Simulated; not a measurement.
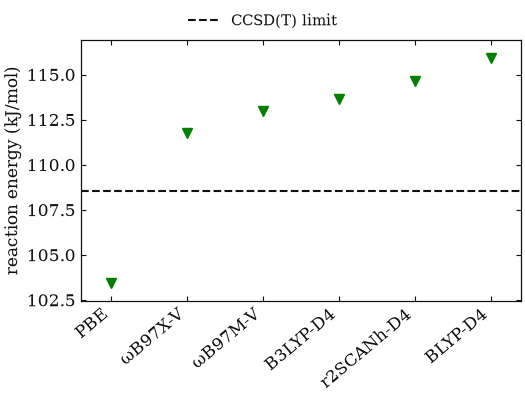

Electronic reaction energy of CH₇FGeSi (C[SiH](F)[GeH3]) + H₂ ([H][H]) → CH₈GeSi (C[SiH2][GeH3]) + HF (F) (SMILES in brackets) at several levels (functionals in def2-TZVPP unless a basis is named), isolated molecules at PBE0-D4 triple-zeta geometries, minima by their frequencies, no zero-point or thermal terms. The line is frozen-core CCSD(T) at the basis limit (MP2 extrapolated from triple and quadruple zeta, plus CCSD(T) less MP2 in a smaller set). No dispersion term is added to PBE.

Q: What range do the values span, the line included?

A: From 103.4 kJ/mol (PBE) to 115.9 kJ/mol (BLYP-D4).

Q: What do zero-point energy and temperature add?

A: Zero-point change 11.8 kJ/mol; at 298.15 K and 1 bar the CCSD(T) limit plus thermal terms gives an enthalpy of reaction of 118.2 and a free energy of 111.9 kJ/mol (harmonic PBE0-D4 modes, ideal gas).

Caveats: no scalar relativity up to krypton; outer-core shells are correlated without core-valence functions, which makes the correlated values less sure.
